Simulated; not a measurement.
# Where Sr sits on Re(0001)

Sr atoms on one face of a Re(0001) slab of four planes, one for every four atoms of the outermost plane. The atoms were relaxed with r²SCAN. Deeper planes are drawn paler.

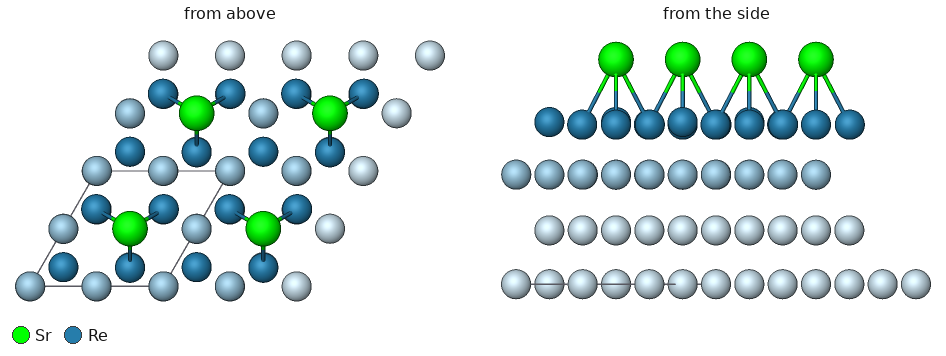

Each Sr sits in a hollow between three atoms, 2.67 Å above the outermost plane of Re, with Sr–Re distances of 3.14 Å. An atom of the second plane lies straight below, which makes it the hcp hollow. Whether another site would be lower in energy isn't told by this run.

Cost of the run (relaxation of atoms and DOS, r2SCAN, SrRe16, 17 atoms, k-mesh 6×6×1, cutoff 500 eV): 3.2 min of wall time on 8 threads of Arm Neoverse V2, shared host.
